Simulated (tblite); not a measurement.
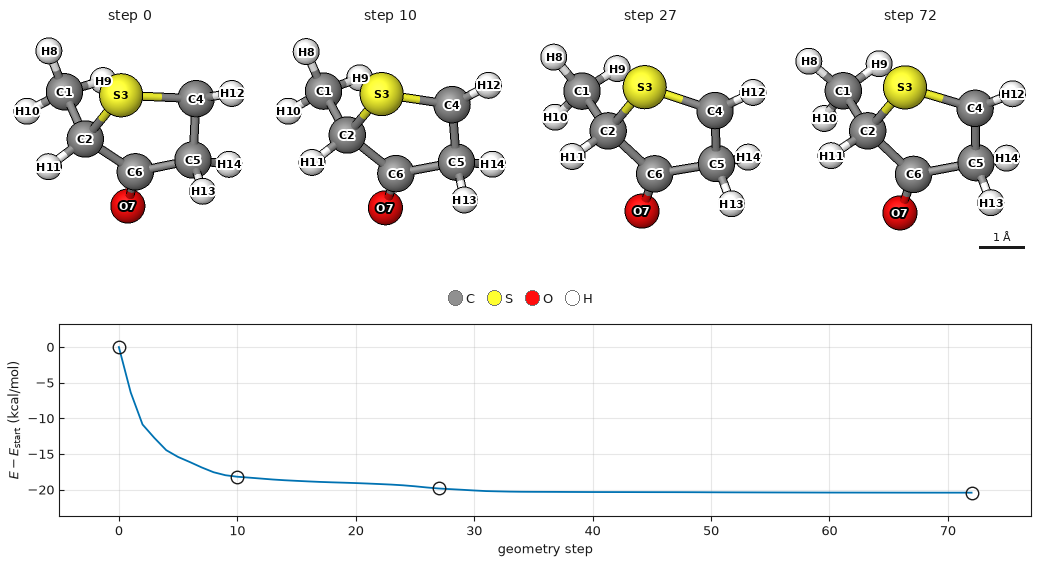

Frames of a relaxation of C5H7OS (multiplicity 2), marked on the history of the run. The picture is a ball-and-stick view, seen at a tilt.

Level of theory: GFN2-xTB geometry optimisation, gas phase in tblite. 

### Describe the path.

The largest move after the best rigid fit is that of H8, 0.54 Å. By element the largest moves are H 0.54 Å, O 0.35 Å, C 0.34 Å, S 0.20 Å. Among the contacts that change: S3–C4 1.843 → 1.714 Å, C2–C6 1.471 → 1.525 Å, C4–H12 1.124 → 1.071 Å, C5–C6 1.460 → 1.508 Å. Among the angles between lasting bonds that change: S3–C4–C5 98.5° → 114.2°, C5–C4–H12 112.6° → 123.4°, C1–C2–S3 104.1° → 111.7°. Groups turn about C1–C2 by about 30°. The energy falls by 20.4 kcal/mol in 72 geometry steps. The run took 0.34 s on 1 thread of Arm Neoverse V2 (shared host). From step 0 to 10: H13 moves most (0.26 Å), energy −18.2 kcal/mol. From step 10 to 27: H8 moves most (0.32 Å), energy −1.65 kcal/mol. From step 27 to 72: H10 moves most (0.22 Å), energy −0.59 kcal/mol.

| step | E − E(0), kcal/mol |
| --- | --- |
| 0 | 0.00 |
| 1 | -6.36 |
| 2 | -10.86 |
| 3 | -12.74 |
| 4 | -14.45 |
| 5 | -15.41 |
| 6 | -16.13 |
| 7 | -16.88 |
| 8 | -17.55 |
| 9 | -17.97 |
| 10 | -18.18 |
| 13 | -18.57 |
| 17 | -18.91 |
| 20 | -19.07 |
| 23 | -19.28 |
| 26 | -19.68 |
| 30 | -20.11 |
| 33 | -20.26 |
| 36 | -20.30 |
| 39 | -20.32 |
| 43 | -20.33 |
| 46 | -20.34 |
| 49 | -20.35 |
| 52 | -20.37 |
| 56 | -20.39 |
| 59 | -20.40 |
| 62 | -20.40 |
| 65 | -20.41 |
| 69 | -20.41 |
| 72 | -20.41 |
